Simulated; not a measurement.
# Si(111)-(1x1)-Br, top site, H below: electron bands

Si(111)-(1x1)-Br, top site, H below as a slab 17 Å thick, with a = 3.840 Å in the plane. The plot shows bands taken from a PBE calculation with spin–orbit coupling by the program (a plane-wave cutoff of 420 eV and 12 × 12 × 1 k-points). Zero is the top of the valence band.

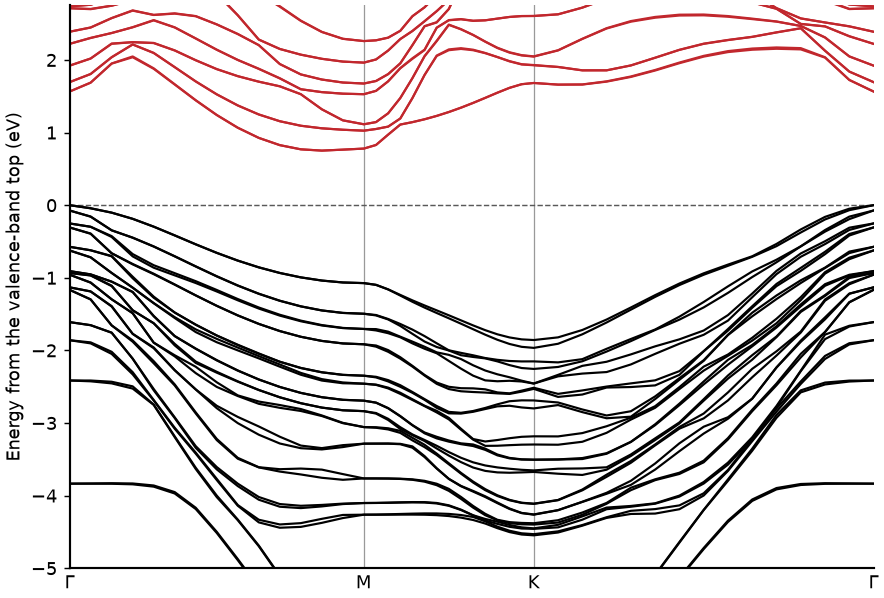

On the lines shown, the highest filled state is at Γ, the lowest empty one between M and Γ (about 14 % of the way from M). The gap between them is 0.75 eV and indirect; the smallest vertical gap is 1.57 eV, at Γ. A slab this thin needn't have the gap of the bulk.

| point | highest filled (eV) | lowest empty (eV) | difference (eV) |
| --- | --- | --- | --- |
| Γ | 0.00 | 1.57 | 1.57 |
| M | −1.07 | 0.78 | 1.85 |
| K | −1.86 | 1.68 | 3.54 |

The run (SCF and bands, PBE, spin-orbit, Si10HBr, 12 atoms, k-mesh 12×12×1, cutoff 420 eV) took 3.1 min on 4 threads of Intel Xeon Platinum 8488C (Sapphire Rapids), shared host.
